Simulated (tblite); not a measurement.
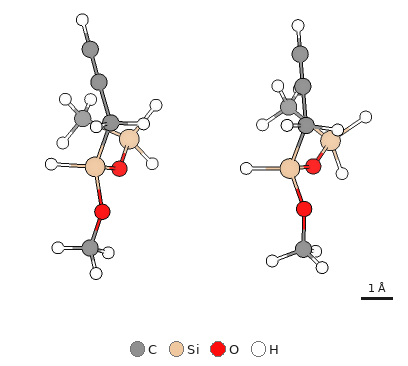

Two geometries of C5H12O2Si2, drawn at one scale. One is the start of a relaxation, the other its converged end. The picture is a ball-and-stick view, seen from a free direction.

The calculation used GFN2-xTB geometry optimisation, gas phase in tblite. 

Which one is relaxed?

The right one is the relaxed one. Over 157 geometry steps the energy falls by 33.3 kJ/mol. An H atom moves most after the best rigid fit: 0.76 Å. By element the largest moves are H 0.76 Å, C 0.39 Å, O 0.35 Å, Si 0.32 Å. Among the contacts that change: O–Si 1.686 → 1.619 Å, C–C 1.484 → 1.439 Å, C–Si 1.850 → 1.894 Å, O–Si 1.661 → 1.621 Å. Among the angles between lasting bonds that change: Si–O–Si 139.8° → 151.4°, Si–O–C 118.0° → 127.2°, C–Si–O 111.4° → 102.8°.

Timing: the GFN2-xTB geometry optimisation behind this (21 atoms in its input) took 1.6 s of wall time on one thread of Arm Neoverse V1, with a peak memory of 0.18 GiB. The host was shared with other jobs, which can slow a run.
